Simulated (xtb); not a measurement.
# Run report: GeNH4OF (charge −1), molecular dynamics (part 1 of 2)

GeNH4OF, charge −1, multiplicity 2, computed with GFN1-xTB, GBSA solvent ether (xtb 6.7.1).

The dynamics carries a metadynamics bias. The geometry was optimised with GFN2-xTB.

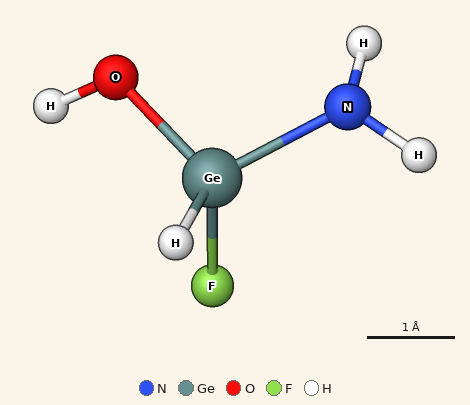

Fig. 1: The structure as given in the input (ball-and-stick view, seen at a tilt). Sticks mark near contacts.

## The input (struc.xyz)
```
8
FGeH4NO
N     -0.568120     1.293800     0.037700
Ge     0.444740    -0.158050    -0.186940
O      0.265700    -1.114500     1.229160
F     -0.144260    -1.211990    -1.488500
H     -1.411710     1.173640     0.580250
H     -0.755210     1.880270    -0.761900
H      1.846100     0.132780    -0.599700
H      0.414960    -2.053160     1.134040
```

## File detailed.inp
```
$chrg -1
$spin 1
$md
   temp=100
   time=1
   step=0.5
   dump=40.0
   hmass=1
   shake=0
   sccacc=5
$metadyn
   kpush=0.08
   alp=1.0
$scc
   broydamp=1.0
   guess=gasteiger
$wall
   potential=logfermi
   sphere: 6.7, all
$end
```

Launch command:
```bash
xtb struc.xyz --gfn 1 --input detailed.inp --gbsa ether --metadyn 100 > run.log 2> xtb.err
```

## Log
```
* xtb version 6.7.1
   ID    Z sym.   atoms
    1    7 N      1
    2   32 Ge     2
    3    8 O      3
    4    9 F      4
    5    1 H      5-8
spherical wallpotential with radius    3.5454876 Å

           -------------------------------------------------
          |                Calculation Setup                |
           -------------------------------------------------

          program call               : xtb struc.xyz --gfn 1 --input detailed.inp --gbsa ether --metadyn 100
          coordinate file            : struc.xyz
          omp threads                :                     1

using D3 CN
 sum q : -0.1000000D+01
 point charge moment (au)
     X       Y       Z
   0.4038   0.8913   0.2923  total (Debye):    2.596

           -------------------------------------------------
          |                 G F N 1 - x T B                 |
           -------------------------------------------------

      * Hamiltonian:
        H0-scaling (s, p, d)           1.850000    2.250000    2.000000
        zeta-weighting                 0.000000
      * Dispersion:
        s8                             2.400000
        a1                             0.630000
        a2                             5.000000
        s9                             0.000000
      * Repulsion:
        kExp                           1.500000
        rExp                           1.000000
      * Coulomb:
        alpha                          2.000000
        third order                    atomic
        anisotropic                    false
      * Halogen bond correction:
        rad-scale                      1.300000
        damping                        0.440000

      * Solvation model:               GBSA
        Solvent                        ether
        Parameter file                 internal GFN1-xTB/GBSA
        Dielectric constant                7.3000E+00
        Reference state                gsolv [1 M gas/solution]
        Free energy shift                  3.4615E-03 Eh       2.1722E+00 kcal/mol
        Temperature                        1.0000E+02 K
        Density                            7.1300E-01 kg/L
        Solvent mass                       7.4120E+01 g/mol
        Interaction kernel             Still
        Born radius scaling (c1)           1.5964E+00
        Born radii integrator          GBOBC
        Born offset                        2.2998E-02 a0       4.3459E-02 AA
        H-bond correction              true
        Ion screening                  false
        Surface tension                    1.0000E-05 Eh       1.5569E+01 dyn/cm
        Grid points                               230 per atom

          ...................................................
          :                      SETUP                      :
          :.................................................:
          :  # basis functions                  30          :
          :  # atomic orbitals                  29          :
          :  # shells                           17          :
          :  # electrons                        27          :
          :  # halogen bonds                     0          :
          :  max. iterations                   250          :
          :  Hamiltonian                  GFN1-xTB          :
          :  restarted?                      false          :
          :  GBSA solvation                   true          :
          :  PC potential                    false          :
          :  electronic temp.          300.0000000     K    :
          :  accuracy                    1.0000000          :
          :  -> integral cutoff          0.2500000E+02      :
          :  -> integral neglect         0.1000000E-07      :
          :  -> SCF convergence          0.1000000E-05 Eh   :
          :  -> wf. convergence          0.2000000E-04 e    :
          :  Broyden damping             1.0000000          :
          :  net charge                         -1          :
          :  unpaired electrons                  1          :
          ...................................................

 iter      E             dE          RMSdq      gap      omega  full diag
   1    -17.1173729 -0.171174E+02  0.664E+00    0.34       0.0  T
   2    -16.5122701  0.605103E+00  0.421E+00    0.33       1.0  T
   3    -32.8190755 -0.163068E+02  0.305E+01    0.57       1.0  T
   4    -16.7252572  0.160938E+02  0.417E+00    0.29       1.0  T
   5    -17.1374314 -0.412174E+00  0.151E+00    0.62       1.0  T
   6    -17.1437767 -0.634527E-02  0.126E+00    0.55       1.0  T
   7    -17.1399794  0.379726E-02  0.121E+00    0.53       1.0  T
   8    -17.1474579 -0.747851E-02  0.917E-01    0.45       1.0  T
   9    -17.1516766 -0.421868E-02  0.738E-01    0.45       1.0  T
  10    -17.1542978 -0.262124E-02  0.604E-01    0.44       1.0  T
  11    -17.1586480 -0.435015E-02  0.289E-01    0.44       1.0  T
  12    -17.1597773 -0.112933E-02  0.205E-02    0.44       1.7  T
  13    -17.1597809 -0.358299E-05  0.146E-02    0.44       2.4  T
  14    -17.1597820 -0.106422E-05  0.937E-03    0.44       3.8  T
  15    -17.1597829 -0.941096E-06  0.369E-03    0.44       9.6  T
  16    -17.1597831 -0.177053E-06  0.281E-04    0.44     126.0  T
  17    -17.1597831 -0.863494E-09  0.646E-05    0.44     547.4  T
  18    -17.1597831 -0.454321E-10  0.253E-05    0.44    1398.0  T

   *** convergence criteria satisfied after 18 iterations ***

         #    Occupation            Energy/Eh            Energy/eV
      -------------------------------------------------------------
         1        2.0000           -0.7069626             -19.2374
       ...           ...                  ...                  ...
         8        2.0000           -0.4529270             -12.3248
         9        2.0000           -0.4348423             -11.8327
        10        2.0000           -0.4279979             -11.6464
        11        2.0000           -0.4197981             -11.4233
        12        2.0000           -0.4016273             -10.9288
        13        2.0000           -0.3517196              -9.5708
        14        0.9998           -0.0975181              -2.6536 (HOMO)
        15        0.0002           -0.0812693              -2.2114 (LUMO)
        16                         -0.0590124              -1.6058
        17                         -0.0464177              -1.2631
        18                         -0.0455626              -1.2398
        19                         -0.0238034              -0.6477
       ...                                ...                  ...
        29                          0.6559338              17.8489
      -------------------------------------------------------------
                  HL-Gap            0.0162488 Eh            0.4422 eV
             Fermi-level           -0.1570063 Eh           -4.2724 eV

 SCC (total)                   0 d,  0 h,  0 min,  0.006 sec
 SCC setup                      ...        0 min,  0.000 sec (  3.137%)
 Dispersion                     ...        0 min,  0.000 sec (  0.341%)
 classical contributions        ...        0 min,  0.000 sec (  0.124%)
 integral evaluation            ...        0 min,  0.001 sec ( 19.243%)
 iterations                     ...        0 min,  0.003 sec ( 44.688%)
 molecular gradient             ...        0 min,  0.002 sec ( 30.714%)
 printout                       ...        0 min,  0.000 sec (  1.546%)

         :::::::::::::::::::::::::::::::::::::::::::::::::::::
         ::                     SUMMARY                     ::
         :::::::::::::::::::::::::::::::::::::::::::::::::::::
         :: total energy             -17.075761265925 Eh    ::
         :: w/o Gsasa/hb/shift       -17.071843877338 Eh    ::
         :: gradient norm              0.121977328265 Eh/a0 ::
         :: HOMO-LUMO gap              0.442152369102 eV    ::
         ::.................................................::
         :: SCC energy               -17.159783079659 Eh    ::
         :: -> electrostatic           0.245469304395 Eh    ::
         :: -> Gsolv                  -0.100338563101 Eh    ::
         ::    -> Gelec               -0.096421174514 Eh    ::
         ::    -> Gsasa               -0.004348265182 Eh    ::
         ::    -> Ghb                 -0.003030669213 Eh    ::
         ::    -> Gshift               0.003461545808 Eh    ::
         :: repulsion energy           0.085867908161 Eh    ::
         :: dispersion energy         -0.001846096383 Eh    ::
         :: halogen bond corr.         0.000000000000 Eh    ::
         :: add. restraining           0.000000001955 Eh    ::
         :: total charge              -1.000000000000 e     ::
         :::::::::::::::::::::::::::::::::::::::::::::::::::::

           -------------------------------------------------
          |                Property Printout                |
           -------------------------------------------------

    * Orbital Energies and Occupations

         #    Occupation            Energy/Eh            Energy/eV
      -------------------------------------------------------------
         1        2.0000           -0.7069626             -19.2374
         2        2.0000           -0.6829660             -18.5845
         3        2.0000           -0.6743345             -18.3496
         4        2.0000           -0.5489599             -14.9380
         5        2.0000           -0.5027495             -13.6805
         6        2.0000           -0.4800311             -13.0623
         7        2.0000           -0.4579202             -12.4606
         8        2.0000           -0.4529270             -12.3248
         9        2.0000           -0.4348423             -11.8327
        10        2.0000           -0.4279979             -11.6464
        11        2.0000           -0.4197981             -11.4233
        12        2.0000           -0.4016273             -10.9288
        13        2.0000           -0.3517196              -9.5708
        14        0.9998           -0.0975181              -2.6536 (HOMO)
        15        0.0002           -0.0812693              -2.2114 (LUMO)
        16                         -0.0590124              -1.6058
        17                         -0.0464177              -1.2631
        18                         -0.0455626              -1.2398
        19                         -0.0238034              -0.6477
        20                         -0.0188259              -0.5123
        21                         -0.0003796              -0.0103
        22                          0.0281425               0.7658
        23                          0.1168955               3.1809
        24                          0.1917388               5.2175
        25                          0.2811045               7.6492
       ...                                ...                  ...
        29                          0.6559338              17.8489
      -------------------------------------------------------------
                  HL-Gap            0.0162488 Eh            0.4422 eV
             Fermi-level           -0.1570063 Eh           -4.2724 eV

  Mulliken/CM5 charges         n(s)   n(p)   n(d)
     1     -0.58066 -1.02275   1.494  4.087  0.000
     2      0.40354  0.42664   1.173  1.741  0.683
     3     -0.63027 -0.83563   1.715  4.915  0.000
     4     -0.50447 -0.51316   1.861  5.643  0.000
     5      0.17000  0.36175   0.830  0.000  0.000
     6      0.07048  0.26122   0.930  0.000  0.000
     7     -0.12721 -0.05533   1.127  0.000  0.000
     8      0.19859  0.37726   0.801  0.000  0.000

Wiberg/Mayer (AO) data.
largest (>0.10) Wiberg bond orders for each atom

 ---------------------------------------------------------------------------
     #   Z sym  total        # sym  WBO       # sym  WBO       # sym  WBO
 ---------------------------------------------------------------------------
     1   7      3.056 --     2      1.072     5      0.946     6      0.930
     2  32      4.210 --     3      1.104     1      1.072     7      0.910
                             4      0.735     8      0.192     6      0.171
     3   8      2.045 --     2      1.104     8      0.843
     4   9      0.879 --     2      0.735
     5   1      0.998 --     1      0.946
     6   1      1.192 --     1      0.930     2      0.171
     7   1      0.996 --     2      0.910
     8   1      1.135 --     3      0.843     2      0.192
 ---------------------------------------------------------------------------
```

Run time: the xtb run behind this (8 atoms in its input) took 8.3 s of wall time on one thread of Arm Neoverse V1. The host was shared, so the time is rough.
